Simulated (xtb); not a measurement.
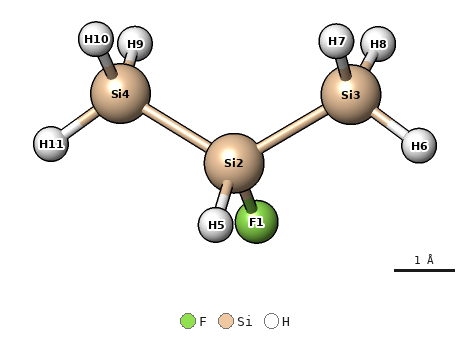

Fig. 1: The starting structure (ball-and-stick view, seen at a tilt; atoms are numbered from 1 in the order of the input).

## Run report: Si$_{3}$H$_{7}$F (charge +1), geometry relaxation (part 1 of 4)

Si$_{3}$H$_{7}$F, charge +1, multiplicity 2, computed with GFN2-xTB (xtb 6.7.1).

The geometry was optimised with GFN2-xTB.

Input file (coord):
```
$coord angs
    -1.8197020     1.1732080     0.0681580  F
    -0.2756010     0.7343710    -0.2194160  Si
     0.6944910     0.4419170     1.8635600  Si
    -0.3878780    -1.0349460    -1.7094600  Si
     0.1942190     1.9677910    -0.8688850  H
     0.6742010     1.6275940     2.7246280  H
     2.1022070     0.0661560     1.6970910  H
     0.0539320    -0.6358280     2.6251050  H
    -1.1040900    -2.1850910    -1.1482870  H
     0.9697970    -1.4914880    -2.0257660  H
    -1.0363760    -0.7205840    -2.9861290  H
$end
```

Run on 1 thread of Arm Neoverse V2, 24 GiB of memory available, shared host.

Launched with:
```bash
xtb coord --ohess vtight --gfn 2 --chrg 1 --uhf 1 | tee run.log
```

The program's output:
```
* xtb version 6.7.1
   ID    Z sym.   atoms
    1    9 F      1
    2   14 Si     2-4
    3    1 H      5-11

           -------------------------------------------------
          |                Calculation Setup                |
           -------------------------------------------------

          program call               : xtb coord --ohess vtight --gfn 2 --chrg 1 --uhf 1
          coordinate file            : coord
          omp threads                :                     1

           -------------------------------------------------
          |                 G F N 2 - x T B                 |
           -------------------------------------------------

      * Hamiltonian:
        H0-scaling (s, p, d)           1.850000    2.230000    2.230000
        zeta-weighting                 0.500000
      * Dispersion:
        s8                             2.700000
        a1                             0.520000
        a2                             5.000000
        s9                             5.000000
      * Repulsion:
        kExp                           1.500000    1.000000
        rExp                           1.000000
      * Coulomb:
        alpha                          2.000000
        third order                    shell-resolved
        anisotropic                    true
        a3                             3.000000
        a5                             4.000000
        cn-shift                       1.200000
        cn-exp                         4.000000
        max-rad                        5.000000

          ...................................................
          :                      SETUP                      :
          :.................................................:
          :  # basis functions                  41          :
          :  # atomic orbitals                  38          :
          :  # shells                           18          :
          :  # electrons                        25          :
          :  max. iterations                   250          :
          :  Hamiltonian                  GFN2-xTB          :
          :  restarted?                      false          :
          :  GBSA solvation                  false          :
          :  PC potential                    false          :
          :  electronic temp.          300.0000000     K    :
          :  accuracy                    1.0000000          :
          :  -> integral cutoff          0.2500000E+02      :
          :  -> integral neglect         0.1000000E-07      :
          :  -> SCF convergence          0.1000000E-05 Eh   :
          :  -> wf. convergence          0.1000000E-03 e    :
          :  Broyden damping             0.4000000          :
          :  net charge                          1          :
          :  unpaired electrons                  1          :
          ...................................................

 iter      E             dE          RMSdq      gap      omega  full diag
   1    -13.0384676 -0.130385E+02  0.712E+00    3.78       0.0  T
   2    -13.1548331 -0.116365E+00  0.462E+00    3.40       1.0  T
   3    -13.1581682 -0.333516E-02  0.245E+00    3.49       1.0  T
   4    -13.1573523  0.815953E-03  0.136E+00    3.49       1.0  T
   5    -13.1601506 -0.279828E-02  0.508E-01    3.54       1.0  T
   6    -13.1604965 -0.345907E-03  0.141E-01    3.52       1.0  T
   7    -13.1604989 -0.244226E-05  0.780E-02    3.52       1.0  T
   8    -13.1605114 -0.125310E-04  0.326E-02    3.52       1.0  T
   9    -13.1605135 -0.204562E-05  0.914E-03    3.52       3.3  T
  10    -13.1605135 -0.180906E-08  0.556E-03    3.52       5.4  T
  11    -13.1605136 -0.808159E-07  0.135E-03    3.52      22.4  T
  12    -13.1605136 -0.361308E-08  0.681E-04    3.52      44.3  T
  13    -13.1605136 -0.784793E-09  0.208E-04    3.52     145.2  T

   *** convergence criteria satisfied after 13 iterations ***

         #    Occupation            Energy/Eh            Energy/eV
      -------------------------------------------------------------
         1        2.0000           -1.0495268             -28.5591
       ...           ...                  ...                  ...
         7        2.0000           -0.6786407             -18.4668
         8        2.0000           -0.6093992             -16.5826
         9        2.0000           -0.6081169             -16.5477
        10        2.0000           -0.6074386             -16.5292
        11        2.0000           -0.6066118             -16.5067
        12        2.0000           -0.5859830             -15.9454
        13        1.0000           -0.5512030             -14.9990 (HOMO)
        14                         -0.4220115             -11.4835 (LUMO)
        15                         -0.4176313             -11.3643
        16                         -0.3948133             -10.7434
        17                         -0.3798338             -10.3358
        18                         -0.3750770             -10.2064
       ...                                ...                  ...
        38                          0.7758190              21.1111
      -------------------------------------------------------------
                  HL-Gap            0.1291915 Eh            3.5155 eV
             Fermi-level           -0.5276001 Eh          -14.3567 eV

 SCC (total)                   0 d,  0 h,  0 min,  0.006 sec
 SCC setup                      ...        0 min,  0.000 sec (  1.443%)
 Dispersion                     ...        0 min,  0.000 sec (  0.535%)
 classical contributions        ...        0 min,  0.000 sec (  0.121%)
 integral evaluation            ...        0 min,  0.001 sec ( 13.191%)
 iterations                     ...        0 min,  0.004 sec ( 59.706%)
 molecular gradient             ...        0 min,  0.001 sec ( 23.109%)
 printout                       ...        0 min,  0.000 sec (  1.717%)

         :::::::::::::::::::::::::::::::::::::::::::::::::::::
         ::                     SUMMARY                     ::
         :::::::::::::::::::::::::::::::::::::::::::::::::::::
         :: total energy             -13.074298458266 Eh    ::
         :: gradient norm              0.066150976604 Eh/a0 ::
         :: HOMO-LUMO gap              3.515478376620 eV    ::
         ::.................................................::
         :: SCC energy               -13.160502247014 Eh    ::
         :: -> isotropic ES            0.130878410829 Eh    ::
         :: -> anisotropic ES         -0.005086130023 Eh    ::
         :: -> anisotropic XC          0.002462020570 Eh    ::
         :: -> dispersion             -0.005809138970 Eh    ::
         :: repulsion energy           0.086203788748 Eh    ::
         :: add. restraining           0.000000000000 Eh    ::
         :: total charge               1.000000000000 e     ::
         :::::::::::::::::::::::::::::::::::::::::::::::::::::

      -----------------------------------------------------------
     |                   =====================                   |
     |                        A N C O P T                        |
     |                   =====================                   |
     |               Approximate Normal Coordinate               |
     |                Rational Function Optimizer                |
      -----------------------------------------------------------

          ...................................................
          :                      SETUP                      :
          :.................................................:
          :   optimization level         verytight          :
          :   max. optcycles                   220          :
          :   ANC micro-cycles                  20          :
          :   degrees of freedom                27          :
          :.................................................:
          :   RF solver                   davidson          :
          :   write xtbopt.log                true          :
          :   linear?                        false          :
          :   energy convergence         0.1000000E-06 Eh   :
          :   grad. convergence          0.2000000E-03 Eh/α :
          :   maximum RF displ.          1.0000000          :
          :   Hlow (freq-cutoff)         0.1000000E-01      :
          :   Hmax (freq-cutoff)         5.0000000          :
          :   S6 in model hess.         20.0000000          :
          ...................................................

generating ANC from exact Hessian ...
Using Lindh-Hessian (1995)
 Shifting diagonal of input Hessian by    1.0173827043350155E-002
 Lowest  eigenvalues of input Hessian
    0.010000    0.010063    0.000000    0.000000    0.000000    0.000000
    0.000000    0.000000    0.010315    0.011500    0.012056    0.012259
    0.012972    0.013275    0.016187    0.016390    0.019364    0.031690
 Highest eigenvalues
    0.503470    0.572333    0.572906    0.573860    0.574641    1.455280

........................................................................
.............................. CYCLE    1 ..............................
........................................................................

 iter      E             dE          RMSdq      gap      omega  full diag
   1    -13.1605136 -0.131605E+02  0.165E-04    3.52       0.0  T
   2    -13.1605136 -0.542677E-10  0.533E-05    3.52     566.2  T
   3    -13.1605136 -0.824585E-11  0.422E-05    3.52     715.3  T
     SCC iter.                  ...        0 min,  0.001 sec
     gradient                   ...        0 min,  0.001 sec
 * total energy  :   -13.0742985 Eh     change       -0.8602186E-10 Eh
   gradient norm :     0.0661519 Eh/α   predicted     0.0000000E+00 (-100.00%)
   displ. norm   :     0.5182254 α      lambda       -0.2588667E-01
   maximum displ.:     0.3290199 α      in ANC's #18, #17, #11, ...

........................................................................
.............................. CYCLE    2 ..............................
........................................................................

 iter      E             dE          RMSdq      gap      omega  full diag
   1    -13.1621664 -0.131622E+02  0.186E+00    3.28       0.0  T
   2    -13.1625161 -0.349661E-03  0.114E+00    3.28       1.0  T
   3    -13.1612378  0.127829E-02  0.579E-01    3.28       1.0  T
   4    -13.1628388 -0.160100E-02  0.100E-01    3.28       1.0  T
   5    -13.1628395 -0.681046E-06  0.438E-02    3.28       1.0  T
   6    -13.1628397 -0.234918E-06  0.167E-02    3.28       1.8  T
   7    -13.1628397 -0.133164E-07  0.989E-03    3.28       3.0  T
   8    -13.1628398 -0.115611E-06  0.146E-03    3.28      20.7  T
   9    -13.1628398 -0.351491E-08  0.549E-04    3.28      54.9  T
  10    -13.1628398 -0.633037E-09  0.243E-04    3.28     124.3  T
     SCC iter.                  ...        0 min,  0.003 sec
     gradient                   ...        0 min,  0.001 sec
 * total energy  :   -13.0862083 Eh     change       -0.1190987E-01 Eh
   gradient norm :     0.0161106 Eh/α   predicted    -0.1641938E-01 (  37.86%)
   displ. norm   :     0.2061124 α      lambda       -0.1127907E-02
   maximum displ.:     0.1000276 α      in ANC's #10, #3, #11, ...

........................................................................
.............................. CYCLE    3 ..............................
........................................................................

 iter      E             dE          RMSdq      gap      omega  full diag
   1    -13.1674748 -0.131675E+02  0.301E-01    3.23       0.0  T
   2    -13.1674815 -0.671844E-05  0.205E-01    3.23       1.0  T
   3    -13.1674807  0.815894E-06  0.446E-02    3.23       1.0  T
   4    -13.1674831 -0.233396E-05  0.219E-02    3.23       1.4  T
   5    -13.1674841 -0.101474E-05  0.147E-02    3.23       2.1  T
   6    -13.1674843 -0.258717E-06  0.594E-03    3.23       5.1  T
   7    -13.1674843 -0.167395E-07  0.166E-03    3.23      18.1  T
   8    -13.1674843 -0.180522E-08  0.624E-04    3.23      48.3  T
   9    -13.1674843 -0.862636E-09  0.176E-04    3.23     171.5  T
     SCC iter.                  ...        0 min,  0.002 sec
     gradient                   ...        0 min,  0.001 sec
 * total energy  :   -13.0870323 Eh     change       -0.8239845E-03 Eh
   gradient norm :     0.0099246 Eh/α   predicted    -0.5879104E-03 ( -28.65%)
   displ. norm   :     0.2766465 α      lambda       -0.7584619E-03
   maximum displ.:     0.1485796 α      in ANC's #3, #4, #7, ...

........................................................................
.............................. CYCLE    4 ..............................
........................................................................

 iter      E             dE          RMSdq      gap      omega  full diag
   1    -13.1719995 -0.131720E+02  0.343E-01    3.23       0.0  T
   2    -13.1720047 -0.521212E-05  0.239E-01    3.22       1.0  T
   3    -13.1719963  0.840583E-05  0.528E-02    3.21       1.0  T
   4    -13.1720082 -0.118371E-04  0.240E-02    3.21       1.3  T
   5    -13.1720084 -0.211997E-06  0.139E-02    3.21       2.2  T
   6    -13.1720085 -0.126204E-06  0.336E-03    3.21       9.0  T
   7    -13.1720085 -0.817684E-08  0.104E-03    3.21      28.9  T
   8    -13.1720085 -0.581645E-09  0.525E-04    3.21      57.4  T
   9    -13.1720085 -0.323610E-09  0.259E-04    3.21     116.4  T
     SCC iter.                  ...        0 min,  0.002 sec
     gradient                   ...        0 min,  0.001 sec
 * total energy  :   -13.0874766 Eh     change       -0.4443295E-03 Eh
   gradient norm :     0.0062291 Eh/α   predicted    -0.4082558E-03 (  -8.12%)
   displ. norm   :     0.1426504 α      lambda       -0.1774223E-03
   maximum displ.:     0.1121578 α      in ANC's #3, #7, #2, ...

........................................................................
.............................. CYCLE    5 ..............................
........................................................................
```

Cost: the xtb run behind this (11 atoms in its input) needed 0.39 s of wall time on one thread of Arm Neoverse V2. The machine was shared, so the time is rough.
